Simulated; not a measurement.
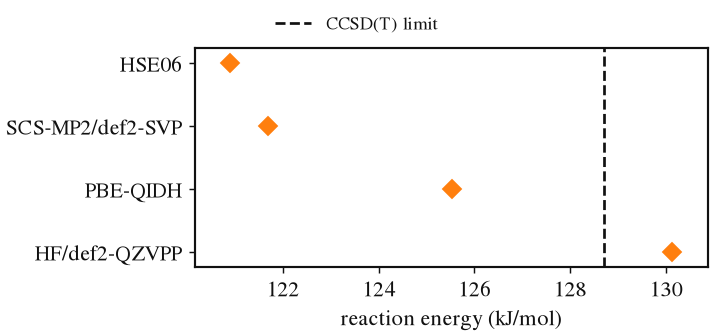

Electronic reaction energy of Si₂H₄OClF (O[SiH](F)[SiH2]Cl) + H₂ ([H][H]) → Si₂H₅OCl (O[SiH2][SiH2]Cl) + HF (F) (SMILES in brackets) at several levels (functionals in def2-TZVPP unless a basis is named), isolated molecules at PBE0-D4 triple-zeta geometries, minima by their frequencies, no zero-point or thermal terms. The line is frozen-core CCSD(T) at the basis limit (MP2 extrapolated from triple and quadruple zeta, plus CCSD(T) less MP2 in a smaller set). PBE-QIDH holds a correlation term that converges slowly with the basis, so part of the distance to the limit is basis error. No dispersion term is added to PBE-QIDH. The distance of SCS-MP2/def2-SVP to the limit includes basis error.

What range do the values span, the line included?

Answer. From 120.9 kJ/mol (HSE06) to 130.1 kJ/mol (HF/def2-QZVPP).

What do zero-point energy and temperature add?

Answer. Zero-point change 10.6 kJ/mol; at 298.15 K and 1 bar the CCSD(T) limit plus thermal terms gives an enthalpy of reaction of 137.7 and a free energy of 129.8 kJ/mol (harmonic PBE0-D4 modes, ideal gas).

Note: one conformer of each flexible molecule.
